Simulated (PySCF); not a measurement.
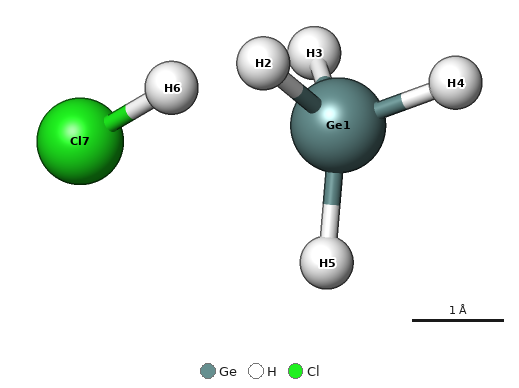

**Figure 1.** The input geometry (ball-and-stick view, seen at a tilt; atoms are numbered from 1 in the order of the input). Sticks mark near contacts.

# Run report: GeH₅Cl, geometry relaxation

The run: geometry relaxation of GeH₅Cl. Method and program: RKS PBE0-D4/def2-TZVP, density fitting (PySCF 2.14.0).

The geometry is a transition state displaced along its imaginary mode. The reaction was set up to form Ge1–Cl7 and H2–H6 and to break Ge1–H2 and H6–Cl7 (atoms counted from 1 in the order of the input); sticks are drawn by distance alone.

The program's output
```
relax step 1: E = -69110.100542 eV, largest force component 1.3567 eV/A
relax step 2: E = -69110.572972 eV, largest force component 1.5006 eV/A
relax step 3: E = -69110.893452 eV, largest force component 0.8669 eV/A
relax step 4: E = -69110.958877 eV, largest force component 0.9602 eV/A
relax step 5: E = -69111.041178 eV, largest force component 0.8024 eV/A
relax step 6: E = -69111.025503 eV, largest force component 0.9590 eV/A
relax step 7: E = -69111.088879 eV, largest force component 0.1033 eV/A
relax step 8: E = -69111.098938 eV, largest force component 0.1470 eV/A
relax step 9: E = -69111.104930 eV, largest force component 0.1506 eV/A
relax step 10: E = -69111.109635 eV, largest force component 0.0791 eV/A
relax step 11: E = -69111.109951 eV, largest force component 0.0410 eV/A
relax step 12: E = -69111.110291 eV, largest force component 0.0332 eV/A
relax step 13: E = -69111.110368 eV, largest force component 0.0180 eV/A
relax step 14: E = -69111.110415 eV, largest force component 0.0123 eV/A
relax step 15: E = -69111.110468 eV, largest force component 0.0060 eV/A
```

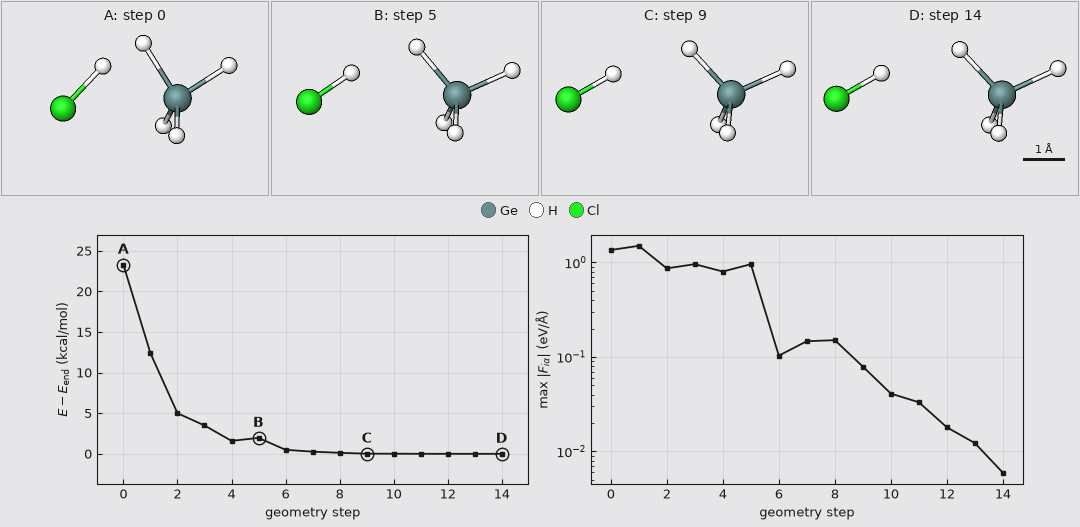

**Figure 2.** Frames of the relaxation (ball-and-stick view, seen at a tilt) above the curves, on which the letters mark them (the first geometry is step 0 here and step 1 in the log).

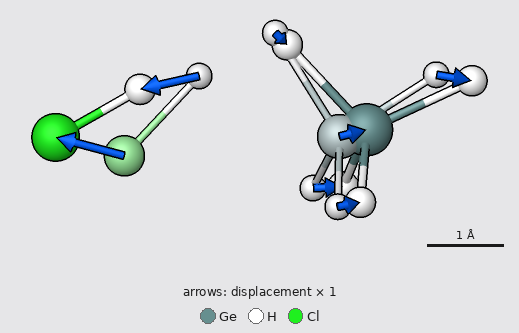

**Figure 3.** Start (faint) and end (solid) with the displacements as blue arrows, at true length (ball-and-stick view, seen at a tilt). The two geometries are laid on each other by the best rigid fit. The energy falls by 23.3 kcal/mol in 14 geometry steps. The largest force component goes from 1.4 to 0.006 eV/Å. The atom that moves furthest after the best rigid fit is Cl7 (0.95 Å). Largest moves by element: Cl 0.95 Å, H 0.81 Å, Ge 0.38 Å. Among the contacts that change: H6–Cl7 1.443 → 1.283 Å, Ge1–H2 1.613 → 1.542 Å, Ge1–H3 1.590 → 1.533 Å, Ge1–H4 1.518 → 1.533 Å. Among the angles that change: H2–Ge1–H4 89.8° → 108.3°, H2–Ge1–H5 115.2° → 108.8°, H3–Ge1–H5 115.7° → 110.2°. (Atoms are counted from 1 in the order of the input.)

```
Total energy -69111.110468 eV, <S^2> 0.0000
```

Trajectory as extended XYZ (Å, eV, eV/Å), 15 frames, from step=1 to step=15
```
7
Properties=species:S:1:pos:R:3:forces:R:3 step=1 energy=-69110.10054
Ge   -0.4273    0.5309    0.0304   -1.2367  -0.2507  -0.2156
H     0.0317   -0.6365    1.0446   -0.1951   0.3586   0.0019
H    -1.1776   -0.1151   -1.2140    0.5286   0.4236   0.8234
H    -1.4430    1.0108    1.0512   -0.4602   0.6053   0.0866
H     0.6472    1.5597   -0.3056    0.0016  -0.1264   0.1222
H     0.7657   -1.0853    0.2774    1.2675  -0.4833  -1.3567
Cl    1.6033   -1.2646   -0.8840    0.0943  -0.5272   0.5382
7
Properties=species:S:1:pos:R:3:forces:R:3 step=2 energy=-69110.57297
Ge   -0.5003    0.5395    0.1001   -0.8137   0.6160  -0.5986
H     0.0080   -0.5656    0.9788    0.1200  -0.4699   0.7553
H    -1.1592   -0.0894   -1.1481    0.0894   0.1656   0.2590
H    -1.5187    1.0954    1.0524   -0.5831   0.6176   0.1915
H     0.6091    1.5164   -0.2742   -0.0146   0.0255   0.0863
H     0.8972   -1.1279    0.1329   -0.2987  -0.1603   0.7734
Cl    1.6638   -1.3683   -0.8419    1.5006  -0.7945  -1.4668
7
Properties=species:S:1:pos:R:3:forces:R:3 step=3 energy=-69110.89345
Ge   -0.6180    0.5856    0.1322    0.5395   0.4771   0.7242
H     0.0222   -0.5616    0.9517   -0.1945   0.0226   0.2925
H    -1.1704   -0.0483   -1.0869   -0.5446  -0.3146  -0.7296
H    -1.6394    1.2533    1.0570   -0.0425   0.0661  -0.1196
H     0.5632    1.4904   -0.2526   -0.1919   0.0904   0.0893
H     1.0054   -1.1633    0.0889    0.8303  -0.4497  -0.8669
Cl    1.8370   -1.5562   -0.8901   -0.3963   0.1082   0.6101
7
Properties=species:S:1:pos:R:3:forces:R:3 step=4 energy=-69110.95888
Ge   -0.6570    0.6092    0.2076    0.0046  -0.6833  -0.5441
H     0.0611   -0.5878    0.9765   -0.6230   0.6286  -0.0522
H    -1.2140   -0.0190   -1.1467    0.1986   0.3913   0.8324
H    -1.7708    1.2835    1.0471    0.2458  -0.2301  -0.1187
H     0.4702    1.5879   -0.1474   -0.0899   0.0772   0.0562
H     1.1414   -1.2912   -0.0207   -0.6765   0.2065   0.7866
Cl    1.9690   -1.5827   -0.9163    0.9404  -0.3902  -0.9602
7
Properties=species:S:1:pos:R:3:forces:R:3 step=5 energy=-69111.04118
Ge   -0.6293    0.6089    0.1762   -0.8024   0.3759  -0.7668
H    -0.0358   -0.5370    0.9565    0.1392  -0.3849   0.4900
H    -1.2275    0.0028   -1.1361    0.1967   0.2314   0.4149
H    -1.7469    1.3057    0.9791    0.1323  -0.1556  -0.0097
H     0.4634    1.6161   -0.1517    0.1473   0.0768  -0.0391
H     1.1290   -1.3255    0.0150    0.3579  -0.1666  -0.2755
Cl    2.0470   -1.6711   -0.8390   -0.1712   0.0230   0.1861
7
Properties=species:S:1:pos:R:3:forces:R:3 step=6 energy=-69111.02550
Ge   -0.6572    0.6059    0.1696    0.8503   0.0327   0.8046
H     0.0061   -0.5706    0.9593   -0.1053   0.2923  -0.1503
H    -1.3505    0.0495   -1.0052   -0.4596  -0.4163  -0.9590
H    -1.6476    1.2257    1.1045   -0.4974   0.2982   0.4447
H     0.3906    1.6581   -0.2027    0.0649  -0.0998  -0.0524
H     1.2220   -1.3148   -0.0521   -0.1786   0.0579   0.2440
Cl    2.0365   -1.6536   -0.9734    0.3256  -0.1650  -0.3316
7
Properties=species:S:1:pos:R:3:forces:R:3 step=7 energy=-69111.08888
Ge   -0.6564    0.6324    0.1806    0.1033   0.0087   0.0382
H     0.0057   -0.5264    0.9720   -0.0959   0.0949  -0.0492
H    -1.3886    0.0580   -1.0368    0.0473  -0.0023   0.0082
H    -1.6485    1.3130    1.1203   -0.0787   0.0666   0.0640
H     0.4453    1.6182   -0.2419   -0.0853  -0.0780   0.0009
H     1.2194   -1.3388   -0.0412    0.0146  -0.0248   0.0174
Cl    2.0229   -1.7563   -0.9530    0.0946  -0.0651  -0.0796
7
Properties=species:S:1:pos:R:3:forces:R:3 step=8 energy=-69111.09894
Ge   -0.6732    0.6495    0.1824   -0.1470   0.1400  -0.0659
H    -0.0399   -0.5144    0.9596    0.0246  -0.0526   0.1167
H    -1.3765    0.0659   -1.0491   -0.0126   0.0292   0.0250
H    -1.6781    1.3639    1.1008    0.0526  -0.0567  -0.0507
H     0.4329    1.6158   -0.2516    0.0099   0.0016   0.0112
H     1.2571   -1.3676   -0.0303    0.0047  -0.0177   0.0199
Cl    2.0773   -1.8131   -0.9118    0.0676  -0.0440  -0.0562
7
Properties=species:S:1:pos:R:3:forces:R:3 step=9 energy=-69111.10493
Ge   -0.6922    0.6735    0.1828   -0.0930  -0.0118  -0.1093
H    -0.0455   -0.4817    0.9669   -0.0046  -0.0550   0.0620
H    -1.3930    0.0958   -1.0553    0.0111   0.0125   0.0579
H    -1.7044    1.3759    1.0932    0.0126   0.0055   0.0054
H     0.4166    1.6304   -0.2514    0.0398   0.0811  -0.0033
H     1.2907   -1.4039   -0.0405    0.1506  -0.0987  -0.1365
Cl    2.1270   -1.8900   -0.8955   -0.1164   0.0664   0.1238
7
Properties=species:S:1:pos:R:3:forces:R:3 step=10 energy=-69111.10964
Ge   -0.7115    0.6924    0.1871   -0.0228   0.0154  -0.0558
H    -0.0553   -0.4696    0.9595   -0.0110  -0.0022   0.0037
H    -1.4494    0.1256   -1.0336    0.0269   0.0064   0.0383
H    -1.6999    1.4000    1.1202    0.0057  -0.0032   0.0101
H     0.3863    1.6630   -0.2635   -0.0097  -0.0048   0.0058
H     1.3527   -1.4625   -0.0601   -0.0651   0.0322   0.0770
Cl    2.1762   -1.9493   -0.9099    0.0760  -0.0438  -0.0791
7
Properties=species:S:1:pos:R:3:forces:R:3 step=11 energy=-69111.10995
Ge   -0.7229    0.7007    0.1770    0.0188   0.0247   0.0331
H    -0.0686   -0.4571    0.9613    0.0035   0.0262  -0.0207
H    -1.4598    0.1157   -1.0322   -0.0069   0.0098  -0.0001
H    -1.7040    1.4165    1.1147    0.0098  -0.0184  -0.0276
H     0.3709    1.6735   -0.2846   -0.0260  -0.0387   0.0112
H     1.3786   -1.4694   -0.0482    0.0410  -0.0315  -0.0341
Cl    2.2051   -1.9807   -0.8886   -0.0403   0.0278   0.0381
7
Properties=species:S:1:pos:R:3:forces:R:3 step=12 energy=-69111.11029
Ge   -0.7266    0.7037    0.1811    0.0112  -0.0331   0.0070
H    -0.0648   -0.4562    0.9525    0.0029   0.0015  -0.0016
H    -1.4589    0.1280   -1.0344   -0.0098   0.0005  -0.0135
H    -1.7140    1.4022    1.1195   -0.0211   0.0139   0.0156
H     0.3632    1.6802   -0.2682    0.0174   0.0191  -0.0110
H     1.3855   -1.4812   -0.0550   -0.0122   0.0028   0.0181
Cl    2.2153   -1.9780   -0.8965    0.0117  -0.0046  -0.0146
7
Properties=species:S:1:pos:R:3:forces:R:3 step=13 energy=-69111.11037
Ge   -0.7247    0.7042    0.1816    0.0028   0.0167  -0.0024
H    -0.0592   -0.4516    0.9545    0.0016  -0.0103  -0.0001
H    -1.4648    0.1293   -1.0303    0.0002  -0.0052  -0.0026
H    -1.7098    1.4076    1.1215    0.0018   0.0010   0.0014
H     0.3651    1.6796   -0.2766   -0.0063  -0.0002   0.0008
H     1.3848   -1.4854   -0.0532   -0.0123   0.0031   0.0180
Cl    2.2086   -1.9852   -0.8988    0.0122  -0.0051  -0.0150
7
Properties=species:S:1:pos:R:3:forces:R:3 step=14 energy=-69111.11042
Ge   -0.7255    0.7046    0.1818    0.0011   0.0022  -0.0089
H    -0.0584   -0.4533    0.9515    0.0005   0.0019  -0.0034
H    -1.4669    0.1293   -1.0298    0.0026   0.0012   0.0053
H    -1.7091    1.4060    1.1246   -0.0002   0.0000   0.0017
H     0.3613    1.6827   -0.2780   -0.0036  -0.0036   0.0028
H     1.3880   -1.4869   -0.0520   -0.0077   0.0007   0.0123
Cl    2.2111   -1.9844   -0.9000    0.0074  -0.0023  -0.0097
7
Properties=species:S:1:pos:R:3:forces:R:3 step=15 energy=-69111.11047
Ge   -0.7271    0.7057    0.1812   -0.0001  -0.0059  -0.0015
H    -0.0535   -0.4516    0.9465   -0.0005   0.0060  -0.0037
H    -1.4714    0.1287   -1.0278    0.0012   0.0036   0.0048
H    -1.7085    1.4029    1.1297   -0.0002  -0.0017  -0.0014
H     0.3544    1.6878   -0.2813    0.0003  -0.0012   0.0002
H     1.3938   -1.4917   -0.0487   -0.0010  -0.0024   0.0033
Cl    2.2138   -1.9850   -0.9027    0.0003   0.0017  -0.0017
```

This output came from the following input.

The input
```python
import json, numpy as np
from pyscf import gto, scf, dft, mp, cc
EV, BOHR = 27.211386245988, 0.529177210903
mol = gto.M(atom="""
Ge -0.427327 0.530938 0.030447
H 0.031730 -0.636495 1.044610
H -1.177555 -0.115105 -1.214044
H -1.443029 1.010831 1.051178
H 0.647152 1.559730 -0.305561
H 0.765721 -1.085323 0.277387
Cl 1.603309 -1.264576 -0.884019
""", basis="def2-tzvp", charge=0, spin=0, max_memory=7225, verbose=0)
def mean_field(mol, dm=None):
    mf = dft.RKS(mol, xc="pbe0").density_fit()
    mf.conv_tol = 1e-9; mf.grids.level = 4
    mf.kernel(dm0=dm)
    if not mf.converged: mf = mf.newton().run(mf.mo_coeff, mf.mo_occ)
    assert mf.converged
    return mf
def d4(mol):
    from pyscf.dispersion.dftd4 import DFTD4Dispersion
    real = gto.M(atom=[(mol.atom_pure_symbol(i), mol.atom_coord(i)) for i in range(7)], unit='B', charge=mol.charge, spin=None, basis='def2-svp', verbose=0)
    r = DFTD4Dispersion(real, xc="pbe0", atm=True).get_dispersion(grad=True); return r["energy"], r["gradient"]
def energy_and_gradient(mol, dm=None):
    mf = mean_field(mol, dm); e, g = d4(mol)
    return mf, (mf.e_tot + e) * EV, (mf.nuc_grad_method().kernel()[:7] + g) * EV / BOHR
out = {}
# rational-function steps on a BFGS-updated Hessian; the first Hessian (eV/A^2) comes from GFN2-xTB
H = np.load("h0.npy"); x = mol.atom_coords(unit="A").ravel(); dm = old = None; trust = 0.2; steps = []
for it in range(90):
    mol.set_geom_(x.reshape(-1, 3), unit="A"); mf, e, g = energy_and_gradient(mol, dm); g = g.ravel(); dm = mf.make_rdm1()
    print(f"relax step {it + 1}: E = {e:.6f} eV, largest force component {abs(g).max():.4f} eV/A", flush=True); steps.append([e, x.reshape(-1, 3).tolist(), (-g).reshape(-1, 3).tolist()])
    if abs(g).max() < 0.008: out['converged'] = True; break
    if old is not None:
        s, z = x - old[0], g - old[1]
        if s @ z > 1e-8: H = H + np.outer(z, z) / (s @ z) - np.outer(H @ s, H @ s) / (s @ H @ s)
        trust = max(0.03, trust / 2) if e > old[2] + 1e-4 else min(0.35, trust * 1.3)
    w, V = np.linalg.eigh(H); w = np.maximum(abs(w), 0.08); f = V.T @ g; M = np.diag(np.append(w, 0.0)); M[-1, :-1] = M[:-1, -1] = f
    dx = V @ (-f / (w - np.linalg.eigvalsh(M)[0])); big = np.linalg.norm(dx.reshape(-1, 3), axis=1).max(); dx *= min(1, trust / big)
    old = (x, g, e); x = x + dx
out.update(energy=e, forces=steps[-1][2], positions=steps[-1][1], steps=steps)
out['s2'] = mf.spin_square()[0]; out['nelec'] = mol.nelec
print(f"Total energy {out['energy']:.6f} eV, <S^2> {out['s2']:.4f}")
json.dump(out, open("out.json", "w"), default=float)
```

Launch command:
```bash
OMP_NUM_THREADS=4 python run.py
```

Summary

| quantity | value |
| --- | --- |
| outcome | converged |
| total energy | −69111.1105 eV |
| largest force (length of the vector) at the end | 0.007 eV/Å |
| hardware | 4 threads of Intel Xeon @ 2.60GHz, 23 GiB of memory available, shared host |
| wall time | 58 s (CPU time 3.1 min) |
| peak memory | 1.1 GiB |
